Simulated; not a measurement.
# Single-point calculation, with input and output: CoSi2

CoSi2 (P6/mmm, 3 atoms in the cell), computed with DFT, PBEsol, plane waves, PAW, Ueff = 8 eV on Co d.

The structure was built on a prototype by a generator; it need not be a known phase. The run did not end well. Figures and captions count atoms from 1; the log counts them from 0 in places.

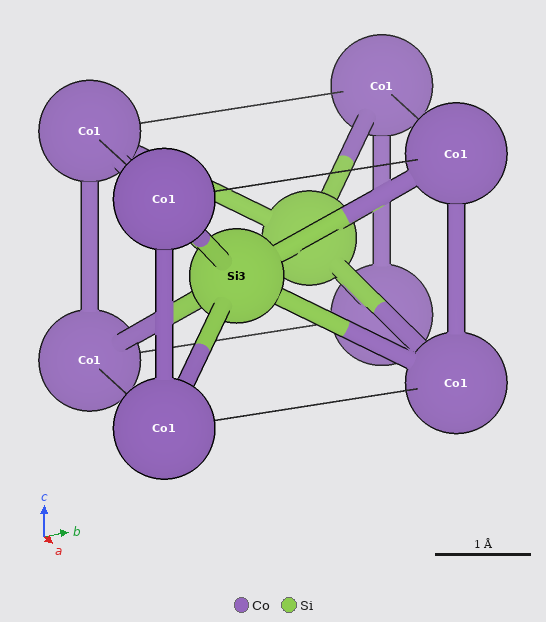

Fig. 1: The input geometry (ball-and-stick view of the cell of the calculation, seen slightly off an axis; atoms are numbered from 1 in the order of the input). Near neighbours in the crystal (not all of them lie inside the picture): Co has 2 Co at 2.48 Å and 12 Si at 2.68 Å; Si has 6 Co at 2.68 Å and 5 Si at 2.38 to 2.48 Å.

The input:
```yaml
crystal:
  lattice:
    - [4.118214377689, 2.886765550782e-11, 0.0]
    - [-2.05910718887, 3.566478269295, 0.0]
    - [0.0, 0.0, 2.4756767242]
  atoms:
    - { symbol: Co, position: [0.0, 0.0, 0.0], spin: 1.5 }
    - { symbol: Si, position: [0.3333333333333, 0.6666666666667, 0.5] }
    - { symbol: Si, position: [0.6666666666667, 0.3333333333333, 0.5] }
basis:
  ecutwfc: 420
  ecutrho_ratio: 4
kpoints:
  mp_grid: { grid: [10, 10, 12] }
hamiltonian:
  xc: pbesol
  hubbard: { sites: [{ species: Co, l: d, u_eff: 8.0 }], double_counting: fll }
scf:
  occupations: { method: gaussian, width: 0.05 }
output:
  forces: true
  stress: true
magnetization:
  spin_polarized: true
```

Machine: 4 threads of Arm Neoverse N1, 98 GiB of memory available, shared host.

Launched with:
```bash
dft run input.yaml --threads 4 --pin off --max-ram 4096MiB --backend cpu --events-out ev --progress --plain --runs-dir out
```

Output:
```
Co: projections on atomic orbitals take those of the free atom [Ne] 3s2 3p6 3d7 4s2, of charge +0.00 (hamiltonian.pseudopotentials.projection_atoms); the dataset's partial waves leave at most 1.4e-6 of an orbital's norm unspanned inside its sphere
Si: projections on atomic orbitals take those of the free atom [Ne] 3s2 3p2, of charge +0.00 (hamiltonian.pseudopotentials.projection_atoms); the dataset's partial waves leave at most 6.1e-8 of an orbital's norm unspanned inside its sphere
Engine: dft, aarch64-unknown-linux-gnu
Pseudopotentials: kind: paw
Pseudopotential: Co, paw, valence charge 17, recommended cutoff 420 eV (normal), Co.paw
Pseudopotential: Si, paw, valence charge 4, recommended cutoff 420 eV (normal), Si.paw
Functional definition: PBEsol
  exchange = pbesol_x
  correlation = pbesol_c
Crystal: 3 atoms, lattice volume = 36.362 Å³
Basis set: ecut = 420 eV, 693 PW (Γ), exchange–correlation on 60×60×36 points (8 copies of the dense FFT grid, shifted against one another)
Bands: 18, of which v1, the nominal top of the filled ones, is band 13 counted from 1 (12 counted from 0)
Symmetry: 24 space group operations
Space group: P6/mmm (ITA 191), of the structure as read, at distance tolerance 3.3e-5 Å
Magnetic group: BNS 191.233 (UNI 1463), of the structure as read, at distance tolerance 3.3e-5 Å
k-points: 98 of 1200
Non-local potential: Co, projectors of the file, l = 0: 3, l = 1: 2, l = 2: 3, l = 3: 1
Non-local potential: Si, projectors of the file, l = 0: 2, l = 1: 2, l = 2: 2
PAW form: soft (Blöchl's): semilocal exchange-correlation on the pseudo side does not see the compensation charge
PAW frozen core: Co, regenerated for the run's functional, and the local potential with it (the file was generated under x = pbe(κ = 0.804, μ = 0.2195149727645171), c = pbe(β = 0.06672455060314922))
PAW frozen core: Si, regenerated for the run's functional, and the local potential with it (the file was generated under x = pbe(κ = 0.804, μ = 0.2195149727645171), c = pbe(β = 0.06672455060314922))
PAW one-centre angular grid: Co, 590 points (default); XC on 64 Gauss nodes
PAW one-centre angular grid: Si, 110 points (default); XC on 64 Gauss nodes
Initial density: superposition of atomic densities (chi_scale 0.1, normalization cell)
Starting moments: Σ|m| = 1.5 μB on 1 of 3 sites
Initial wavefunctions: pseudopotential atomic-orbital guess
Functional: x = pbesol(κ = 0.804, μ = 0.12345679012345678), c = pbesol(β = 0.046)
SCF iter   1: F=—  HF=-6330.353373 eV  |F-HF|=—  |Δ(HF+E_count)|=         —  Δρ=1.27e-1 (↑6.51e-2 ↓1.27e-1)  dr2=1.32e1  dr2_m=3.62e-1  M=0.877 μB ∫|m|=1.034 μB  β_m=0.30  ethr=3.10e-3  ⟨swp⟩=5.5  Hψ=16775  notcnv=0
preconditioner: auto → none  [metal: Δε(μ)=0.023 eV  Ē_g=9.417 eV  σ=0.050 eV  W_gap=0.26  n_scr=8 (ndim 8)  ℏωp=25.4 eV  f_vac=0.000  D(μ)=1.09/eV (n_scr^D=6)  sad-step TF]
SCF iter   2: F=—  HF=-6329.755870 eV  |F-HF|=—  |Δ(HF+E_count)|=   5.98e-1  Δρ=6.60e-2 (↑2.00e-2 ↓6.60e-2)  dr2=9.24e-1  dr2_m=2.49e-1  M=1.505 μB ∫|m|=1.673 μB  β_m=1.00  ethr=3.10e-3  ⟨swp⟩=2.9  Hψ=8950  notcnv=0  defer=202
SCF iter   3: F=—  HF=-6329.498033 eV  |F-HF|=—  |Δ(HF+E_count)|=   2.58e-1  Δρ=1.21e-2 (↑1.18e-2 ↓1.21e-2)  dr2=1.69e-1  dr2_m=1.07e-2  M=1.390 μB ∫|m|=1.637 μB  β_m=0.30  ethr=3.10e-3  ⟨swp⟩=2.2  Hψ=7183  notcnv=0  defer=188
SCF iter   4: F=—  HF=-6329.533246 eV  |F-HF|=—  |Δ(HF+E_count)|=   3.52e-2  Δρ=2.42e-2 (↑4.74e-3 ↓2.42e-2)  dr2=2.03e-1  dr2_m=4.97e-2  M=1.594 μB ∫|m|=1.833 μB  β_m=1.00  ethr=6.75e-4  ⟨swp⟩=2.2  Hψ=5955  notcnv=0  defer=190
SCF iter   5: F=—  HF=-6329.578563 eV  |F-HF|=—  |Δ(HF+E_count)|=   4.53e-2  Δρ=3.73e-2 (↑4.73e-3 ↓3.73e-2)  dr2=5.52e-1  dr2_m=1.13e-1  M=1.329 μB ∫|m|=1.614 μB  β_m=0.30  ethr=6.75e-4  ⟨swp⟩=2.2  Hψ=6120  notcnv=0  defer=189
SCF iter   6: F=—  HF=-6329.578734 eV  |F-HF|=—  |Δ(HF+E_count)|=   1.72e-4  Δρ=1.11e-2 (↑1.10e-3 ↓1.11e-2)  dr2=3.19e-2  dr2_m=1.11e-2  M=1.438 μB ∫|m|=1.714 μB  β_m=1.00  ethr=6.75e-4  ⟨swp⟩=2.3  Hψ=5172  notcnv=0  defer=189
SCF iter   7: F=—  HF=-6329.620083 eV  |F-HF|=—  |Δ(HF+E_count)|=   4.13e-2  Δρ=1.32e-2 (↑6.71e-3 ↓1.32e-2)  dr2=1.16e-1  dr2_m=3.87e-3  M=1.380 μB ∫|m|=1.676 μB  β_m=0.30  ethr=1.27e-4  ⟨swp⟩=1.1  Hψ=4318  notcnv=0  defer=189
SCF iter   8: F=—  HF=-6329.651587 eV  |F-HF|=—  |Δ(HF+E_count)|=   3.15e-2  Δρ=1.39e-2 (↑7.28e-3 ↓1.39e-2)  dr2=6.85e-2  dr2_m=5.54e-3  M=1.393 μB ∫|m|=1.694 μB  β_m=1.00  ethr=1.27e-4  ⟨swp⟩=1.6  Hψ=4110  notcnv=0  defer=186
SCF iter   9: F=—  HF=-6329.685956 eV  |F-HF|=—  |Δ(HF+E_count)|=   3.44e-2  Δρ=1.27e-2 (↑9.74e-3 ↓1.27e-2)  dr2=4.02e-2  dr2_m=6.41e-3  M=1.430 μB ∫|m|=1.730 μB  β_m=1.00  ethr=1.27e-4  ⟨swp⟩=1.5  Hψ=3901  notcnv=0  defer=185
SCF iter  10: F=—  HF=-6329.739965 eV  |F-HF|=—  |Δ(HF+E_count)|=   5.40e-2  Δρ=1.69e-2 (↑1.11e-2 ↓1.69e-2)  dr2=5.60e-2  dr2_m=9.43e-3  M=1.480 μB ∫|m|=1.771 μB  β_m=1.00  ethr=1.27e-4  ⟨swp⟩=1.2  Hψ=3666  notcnv=0  defer=185
SCF iter  11: F=—  HF=-6329.826539 eV  |F-HF|=—  |Δ(HF+E_count)|=   8.66e-2  Δρ=2.63e-2 (↑1.43e-2 ↓2.63e-2)  dr2=1.61e-1  dr2_m=2.70e-2  M=1.584 μB ∫|m|=1.854 μB  β_m=1.00  ethr=1.27e-4  ⟨swp⟩=1.4  Hψ=4096  notcnv=0  defer=187
SCF iter  12: F=—  HF=-6329.974582 eV  |F-HF|=—  |Δ(HF+E_count)|=   1.48e-1  Δρ=3.64e-2 (↑1.94e-2 ↓3.64e-2)  dr2=4.94e-1  dr2_m=3.41e-2  M=1.672 μB ∫|m|=1.946 μB  β_m=1.00  ethr=1.27e-4  ⟨swp⟩=1.7  Hψ=4237  notcnv=0  defer=191
SCF iter  13: F=—  HF=-6330.160816 eV  |F-HF|=—  |Δ(HF+E_count)|=   1.86e-1  Δρ=4.10e-2 (↑2.63e-2 ↓4.10e-2)  dr2=7.26e-1  dr2_m=2.10e-2  M=1.729 μB ∫|m|=1.998 μB  β_m=1.00  ethr=1.27e-4  ⟨swp⟩=1.9  Hψ=4519  notcnv=0  defer=189
SCF iter  14: F=—  HF=-6330.458100 eV  |F-HF|=—  |Δ(HF+E_count)|=   2.97e-1  Δρ=5.27e-2 (↑3.37e-2 ↓5.27e-2)  dr2=1.70e0  dr2_m=3.97e-2  M=1.883 μB ∫|m|=2.109 μB  β_m=1.00  ethr=1.27e-4  ⟨swp⟩=2.3  Hψ=5774  notcnv=0  defer=190
SCF iter  15: F=—  HF=-6330.720766 eV  |F-HF|=—  |Δ(HF+E_count)|=   2.63e-1  Δρ=5.11e-2 (↑4.21e-2 ↓5.11e-2)  dr2=2.08e0  dr2_m=7.36e-3  M=1.936 μB ∫|m|=2.146 μB  β_m=0.30  ethr=1.27e-4  ⟨swp⟩=1.9  Hψ=4537  notcnv=0  defer=191
Mixer restart at iter 15: flushing history
spin-set hold released at iteration 15 (site moments' squared step at or under half its running peak, from the soft ceiling on): the magnetisation degrees of freedom join the quasi-Newton model from the next iteration; the mixer history was flushed
SCF iter  16: F=—  HF=-6330.657306 eV  |F-HF|=—  |Δ(HF+E_count)|=   6.35e-2  Δρ=6.44e-2 (↑3.05e-2 ↓6.44e-2)  dr2=1.63e0  dr2_m=1.15e-1  M=1.622 μB ∫|m|=1.864 μB  β_m=0.27  ethr=1.27e-4  ⟨swp⟩=3.9  Hψ=9629  notcnv=0  defer=193
SCF iter  17: F=—  HF=-6330.461579 eV  |F-HF|=—  |Δ(HF+E_count)|=   1.96e-1  Δρ=2.83e-2 (↑1.87e-2 ↓2.83e-2)  dr2=2.53e-1  dr2_m=1.59e-2  M=1.777 μB ∫|m|=2.018 μB  β_m=0.10  ethr=1.27e-4  ⟨swp⟩=3.0  Hψ=9189  notcnv=0  defer=199
SCF iter  18: F=—  HF=-6330.476179 eV  |F-HF|=—  |Δ(HF+E_count)|=   1.46e-2  Δρ=2.43e-2 (↑1.30e-2 ↓2.43e-2)  dr2=1.24e-1  dr2_m=1.72e-2  M=1.761 μB ∫|m|=1.992 μB  β_m=0.25  ethr=1.27e-4  ⟨swp⟩=2.3  Hψ=6314  notcnv=0  defer=200
SCF iter  19: F=—  HF=-6330.548568 eV  |F-HF|=—  |Δ(HF+E_count)|=   7.24e-2  Δρ=7.30e-3 (↑3.16e-3 ↓7.30e-3)  dr2=1.11e-2  dr2_m=2.49e-3  M=1.763 μB ∫|m|=1.992 μB  β_m=0.35  ethr=1.27e-4  ⟨swp⟩=2.1  Hψ=7223  notcnv=0  defer=202
SCF iter  20: F=—  HF=-6330.558744 eV  |F-HF|=—  |Δ(HF+E_count)|=   1.02e-2  Δρ=9.50e-4 (↑7.13e-4 ↓9.50e-4)  dr2=4.23e-4  dr2_m=1.45e-4  M=1.779 μB ∫|m|=1.994 μB  β_m=0.67  ethr=4.45e-5  ⟨swp⟩=2.3  Hψ=7457  notcnv=0  defer=198
SCF iter  21: F=—  HF=-6330.559387 eV  |F-HF|=—  |Δ(HF+E_count)|=   6.43e-4  Δρ=6.12e-4 (↑2.75e-4 ↓6.12e-4)  dr2=1.84e-4  dr2_m=3.33e-5  M=1.786 μB ∫|m|=1.994 μB  β_m=0.80  ethr=1.69e-6  ⟨swp⟩=1.9  Hψ=4850  notcnv=0  defer=198
SCF iter  22: F=—  HF=-6330.559497 eV  |F-HF|=—  |Δ(HF+E_count)|=   1.10e-4  Δρ=2.17e-4 (↑5.31e-5 ↓2.17e-4)  dr2=1.09e-5  dr2_m=5.25e-6  M=1.790 μB ∫|m|=1.995 μB  β_m=0.90  ethr=7.37e-7  ⟨swp⟩=2.0  Hψ=4584  notcnv=0  defer=198
SCF iter  23: F=—  HF=-6330.559501 eV  |F-HF|=—  |Δ(HF+E_count)|=   3.84e-6  Δρ=1.13e-4 (↑2.07e-5 ↓1.13e-4)  dr2=4.22e-6  dr2_m=9.00e-7  M=1.791 μB ∫|m|=1.995 μB  β_m=0.95  ethr=4.36e-8  ⟨swp⟩=2.2  Hψ=4543  notcnv=0  defer=198
SCF iter  24: F=—  HF=-6330.559501 eV  |F-HF|=—  |Δ(HF+E_count)|=   1.66e-7  Δρ=3.99e-5 (↑4.29e-6 ↓3.99e-5)  dr2=3.83e-7  dr2_m=1.33e-7  M=1.791 μB ∫|m|=1.995 μB  β_m=0.98  ethr=1.69e-8  ⟨swp⟩=2.0  Hψ=4186  notcnv=0  defer=198
iter 25 met the thresholds in force, and the SCF goes on: an eigenvalue changes by 0.90 meV, over its tolerance of 0.50 meV (output.eigenvalues, Limitations)
SCF iter  25: F=-6330.559501 eV  HF=-6330.559501 eV  |F-HF|=4.30e-9  |Δ(HF+E_count)|=   7.69e-8  Δρ=1.14e-5 (↑4.18e-6 ↓1.14e-5)  dr2=2.60e-8  dr2_m=1.82e-8  M=1.791 μB ∫|m|=1.995 μB  β_m=0.97  ethr=4.00e-10  ⟨swp⟩=2.8  Hψ=12490  notcnv=0
SCF iter  26: F=-6330.559501 eV  HF=-6330.559501 eV  |F-HF|=8.82e-10  |Δ(HF+E_count)|=   2.36e-8  Δρ=3.13e-6 (↑7.00e-7 ↓3.13e-6)  dr2=2.11e-9  dr2_m=6.22e-10  M=1.791 μB ∫|m|=1.995 μB  ethr=1.04e-10  ⟨swp⟩=2.0  Hψ=10770  notcnv=0
SCF 1 converged in 26 iterations: F = -6330.559501 eV  dr2 = 2.11e-9
  greatest PAW one-centre occupation: 1.005 electrons in one spin orbital (limit 2), on the Co atom at site 0 (counted from 0), in its partial waves of l = 1
Symmetry: 12 space group operations
k-points: 138 of 1200
Initial density: read from a saved state, or passed on in memory by an earlier SCF of this step, an earlier step, the calling program or the single point that the run made first
Starting moments: Σ|m| = 1.5 μB on 1 of 3 sites; this step starts from the density that it was given
Initial wavefunctions: those read from a saved state, or passed on in memory by an earlier step or the calling program
iter 1 solved again at ethr=8.44e-12 eV; its pass at ethr=4.00e-6 eV (dr2=2.11e-9 eV) is discarded
SCF iter   1: F=—  HF=-6330.559501 eV  |F-HF|=—  |Δ(HF+E_count)|=         —  Δρ=3.13e-6 (↑7.02e-7 ↓3.13e-6)  dr2=2.11e-9  dr2_m=6.22e-10  M=1.791 μB ∫|m|=1.995 μB  ethr=8.44e-12  ⟨swp⟩=1.0  Hψ=30308  notcnv=0
preconditioner: auto → none  [metal: Δε(μ)=0.005 eV  Ē_g=9.878 eV  σ=0.050 eV  W_gap=0.06  n_scr=8 (ndim 8)  ℏωp=25.4 eV  f_vac=0.000  D(μ)=0.98/eV (n_scr^D=6)]
SCF iter   2: F=—  HF=-6331.454076 eV  |F-HF|=—  |Δ(HF+E_count)|=   8.95e-1  Δρ=9.40e-3 (↑4.93e-3 ↓9.40e-3)  dr2=3.73e-2  dr2_m=9.05e-3  M=1.844 μB ∫|m|=1.960 μB  ethr=2.79e-5  ⟨swp⟩=1.0  Hψ=32032  notcnv=0
SCF iter   3: F=—  HF=-6331.477353 eV  |F-HF|=—  |Δ(HF+E_count)|=   2.33e-2  Δρ=1.37e-3 (↑6.01e-4 ↓1.37e-3)  dr2=4.36e-4  dr2_m=1.58e-4  M=1.883 μB ∫|m|=1.969 μB  ethr=8.73e-6  ⟨swp⟩=1.0  Hψ=15747  notcnv=0
SCF iter   4: F=—  HF=-6331.479057 eV  |F-HF|=—  |Δ(HF+E_count)|=   1.70e-3  Δρ=2.42e-4 (↑2.42e-4 ↓2.37e-4)  dr2=4.45e-5  dr2_m=6.18e-7  M=1.882 μB ∫|m|=1.970 μB  ethr=4.00e-6  ⟨swp⟩=1.0  Hψ=15146  notcnv=0
SCF iter   5: F=—  HF=-6331.479047 eV  |F-HF|=—  |Δ(HF+E_count)|=   9.36e-6  Δρ=7.46e-5 (↑7.46e-5 ↓4.81e-5)  dr2=2.86e-6  dr2_m=7.16e-8  M=1.882 μB ∫|m|=1.970 μB  ethr=2.45e-7  ⟨swp⟩=1.0  Hψ=13212  notcnv=0
SCF iter   6: F=—  HF=-6331.479047 eV  |F-HF|=—  |Δ(HF+E_count)|=   5.66e-7  Δρ=1.26e-5 (↑8.10e-6 ↓1.26e-5)  dr2=7.29e-8  dr2_m=2.18e-9  M=1.882 μB ∫|m|=1.970 μB  ethr=4.00e-10  ⟨swp⟩=1.9  Hψ=14452  notcnv=0
SCF iter   7: F=-6331.479047 eV  HF=-6331.479047 eV  |F-HF|=3.04e-9  |Δ(HF+E_count)|=   1.29e-8  Δρ=2.50e-6 (↑2.50e-6 ↓1.27e-6)  dr2=2.49e-9  dr2_m=1.45e-10  M=1.882 μB ∫|m|=1.970 μB  ethr=3.99e-10  ⟨swp⟩=1.0  Hψ=12533  notcnv=0
SCF iter   8: F=-6331.479047 eV  HF=-6331.479047 eV  |F-HF|=3.00e-9  |Δ(HF+E_count)|=  1.64e-11  Δρ=2.50e-6 (↑2.50e-6 ↓1.25e-6)  dr2=2.46e-9  dr2_m=1.50e-10  M=1.882 μB ∫|m|=1.970 μB  ethr=9.97e-12  ⟨swp⟩=1.0  Hψ=14520  notcnv=0
SCF 2 converged in 8 iterations: F = -6331.479047 eV  dr2 = 2.46e-9
  greatest PAW one-centre occupation: 1.004 electrons in one spin orbital (limit 2), on the Co atom at site 0 (counted from 0), in its partial waves of l = 1
iter 1 solved again at ethr=9.83e-12 eV; its pass at ethr=3.10e-3 eV (dr2=2.46e-9 eV) is discarded
SCF iter   1: F=—  HF=-6331.479047 eV  |F-HF|=—  |Δ(HF+E_count)|=         —  Δρ=2.50e-6 (↑2.50e-6 ↓1.25e-6)  dr2=2.46e-9  dr2_m=1.50e-10  M=1.882 μB ∫|m|=1.970 μB  β_m=0.30  ethr=9.83e-12  ⟨swp⟩=1.0  Hψ=23720  notcnv=0
preconditioner: auto → none  [metal: Δε(μ)=0.030 eV  Ē_g=10.152 eV  σ=0.050 eV  W_gap=0.32  n_scr=8 (ndim 8)  ℏωp=25.4 eV  f_vac=0.000  D(μ)=0.75/eV (n_scr^D=6)]
SCF iter   2: F=-6331.479047 eV  HF=-6331.479047 eV  |F-HF|=7.29e-10  |Δ(HF+E_count)|=  5.32e-10  Δρ=1.29e-6 (↑4.09e-7 ↓1.29e-6)  dr2=9.42e-10  dr2_m=9.41e-11  M=1.882 μB ∫|m|=1.970 μB  ethr=9.83e-12  ⟨swp⟩=3.9  Hψ=14550  notcnv=0
SCF 3 converged in 2 iterations: F = -6331.479047 eV  dr2 = 9.42e-10
Symmetry: 6 space group operations
k-points: 206 of 1200
iter 1 solved again at ethr=3.78e-12 eV; its pass at ethr=4.00e-6 eV (dr2=9.45e-10 eV) is discarded
SCF iter   1: F=—  HF=-6331.479047 eV  |F-HF|=—  |Δ(HF+E_count)|=         —  Δρ=1.29e-6 (↑4.10e-7 ↓1.29e-6)  dr2=9.46e-10  dr2_m=9.41e-11  M=1.882 μB ∫|m|=1.970 μB  ethr=3.78e-12  ⟨swp⟩=1.0  Hψ=44407  notcnv=0
SCF iter   2: F=—  HF=-6331.479047 eV  |F-HF|=—  |Δ(HF+E_count)|=   4.10e-9  Δρ=1.49e-5 (↑1.49e-5 ↓1.02e-5)  dr2=1.54e-7  dr2_m=1.85e-8  M=1.882 μB ∫|m|=1.970 μB  ethr=4.00e-6  ⟨swp⟩=1.0  Hψ=33211  notcnv=0
SCF converged after 2 iterations
Stability not told: the lowest value that the SCF's own minimisation read on its close, 1.4e-1 (residual 1.5e-3), is positive but too near zero to vouch for directions that it does not look along: no lower mode is shown, and none is ruled out
Magnetization: 1.8818 μB (13.4409 up, 11.5591 down)
Absolute magnetization: 1.9693 μB (∫|ρ↑−ρ↓|, with the PAW one-centre terms)
Spin contamination: 0.1213 ħ² per cell (⟨S²⟩ above its minimum at these occupations)
Per-site moments (μB) at R_I (Å): [(1.8380379605212986, 1.0212166487325), (0.0012978611334076963, 0.9807815240600342), (0.0012978611334077152, 0.9807815240600342)]
Free energy (F): -6331.479047 eV
Harris-Foulkes:  -6331.479047 eV  (|F-HF|=7.29e-10)
Internal energy: -6331.478107 eV  (E = F + TS)
E sigma→0 (E₀):  -6331.478577 eV
Entropy (-TS):   -0.000940 eV (-0.313 meV/atom)
Fermi energy:    14.560840 eV
--- Per-component energies (eV) ---
  E_band       = -267.770541
  E_kinetic    = 542.047144
  E_local      = -4060.454126  (includes V_loc(G=0)·N_el)
  E_nonlocal   = 527.365271
  E_hartree    = 1780.945347
  E_xc         = -269.646744
  E_vxc        = -301.325206  (∫ρ·V_xc dr)
  E_hubbard    = 1.795676  (on-site DFT+U / exact-exchange correction)
  E_vhub       = -27.615339  (the Hubbard potential's part of the band-sum identity)
  E_paw        = -2491.154947  (= ΣΔE_a)
  E_vpaw       = -509.676525  (= ΣTr[D̂ρ^β])
  E_aug_tail   = 0.000058  (compensation charges beyond the density's cutoff)
  E_ewald      = -2362.627327
  E_core_change = 0.251541  (= ΣΔE_core)
  E_smearing   = -0.000940  (= −TS)
  E_closure    = 0.000000  (closes the sum)
  Σ components = -6331.479047   (vs F -6331.479047, Δ=0.00e0)
--- Forces (eV/Å), atoms counted from 1 ---
  atom   1  Co     0.00000000    -0.00000000     0.00000000
  atom   2  Si     0.00000000     0.00000000     0.00000000
  atom   3  Si     0.00000000    -0.00000000     0.00000000
  max |Σ_I F_I| component: 3.70e-17 eV/Å
--- Stress (GPa, compression-positive) ---
       29.187136       0.000000      -0.000000
        0.000000      29.187136      -0.000000
        0.000000      -0.000000      18.921775
  P = ⅓ Tr σ = 25.7653 GPa (257.653 kbar)
--- Band table (eV; the first three rows and the last of 276) ---
  k-point 0 ↑: bands = ["-80.5671", "-44.0975", "-43.9972", "-43.9972", "-0.0583", "6.9906", "6.9906", "7.4634", "9.1396", "9.1396", "10.2360", "12.4556", "12.4556", "12.5368", "12.5368", "17.3496", "21.8979", "23.5437"]
  k-point 1 ↑: bands = ["-80.5653", "-44.1108", "-43.9959", "-43.9959", "0.1069", "7.0665", "7.0665", "7.6048", "8.9118", "8.9118", "10.3903", "12.5546", "12.5546", "12.8336", "12.8336", "17.3773", "19.4832", "26.1825"]
  k-point 2 ↑: bands = ["-80.5606", "-44.1469", "-43.9924", "-43.9924", "0.5991", "7.2621", "7.2621", "7.9704", "8.4457", "8.4457", "10.8481", "12.6856", "12.6856", "13.7044", "13.7044", "16.2556", "17.9873", "25.1855"]
  k-point 137 ↓: bands = ["-78.4277", "-41.9431", "-41.9294", "-41.9292", "2.7305", "3.4620", "6.1344", "9.0753", "10.4341", "10.6292", "14.9330", "15.4698", "16.9458", "19.1638", "19.6034", "21.7738", "21.7790", "23.4514"]
Occupation matrices written to [file]
Error: SIGTERM received: cancelled ahead of the end of the searches for a lower state and the checks behind the self-consistent cycle: the result that stood is reported, with what was made of it, and may lie above the state on which the run would have ended. A resume of [file] goes on from the state saved last, or from a result that was left at `state.next`, and makes the searches and checks that nothing else bars: give the resume the same folder of runs
Name the folder of runs with --runs-dir
```

What the run reported:

```csv
quantity,value
outcome,stopped at the time limit
space group (tolerance 0.01 Å),P6/mmm (191)
electrons treated,25
free energy,−6331.4790 eV
Fermi energy,14.561 eV
net moment of the cell,1.88 μB
integrated absolute moment,1.97 μB
pressure,25.77 GPa
largest force (length of the vector),under 0.001 eV/Å
wall time,63 s (CPU time 3.9 min)
peak memory,0.88 GiB
```

What went wrong:

Settings chosen away from the usual ones: hamiltonian.hubbard = {"sites": [{"species": "Co", "l": "d", "u_eff": 8.0}], "double_counting": "fll"}. The run was cut off by its time limit, so the output is incomplete. Warnings of the run: the search outside the symmetry group is no proof of a minimum; the state was not tested for a lower one.
